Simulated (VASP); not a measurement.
# 1T-HfTe₂ bilayer: electron bands, by element

1T-HfTe₂ bilayer; a = 3.955 Å in the plane. Calculated in VASP with the r²SCAN functional (a plane-wave cutoff of 350 eV and 9 × 9 × 1 k-points). The size of the dots shows how much of each state lies on each element, as shares of the weight projected on atoms.

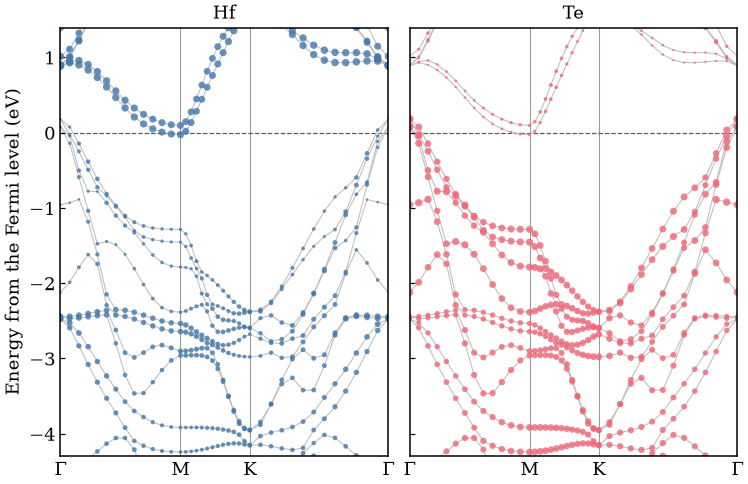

Within 0.3 eV of the Fermi level the states on these lines have 54 % of their weight on Te and 46 % on Hf. Spin–orbit coupling is left out.

Cost of the run (VASP, SCF and bands, r2SCAN+rVV10, HfTe2, 6 atoms, k-mesh 9×9×1, cutoff 350 eV): 2.7 min of wall time on 4 MPI ranks of Intel Xeon 6975P-C (Granite Rapids), shared host.
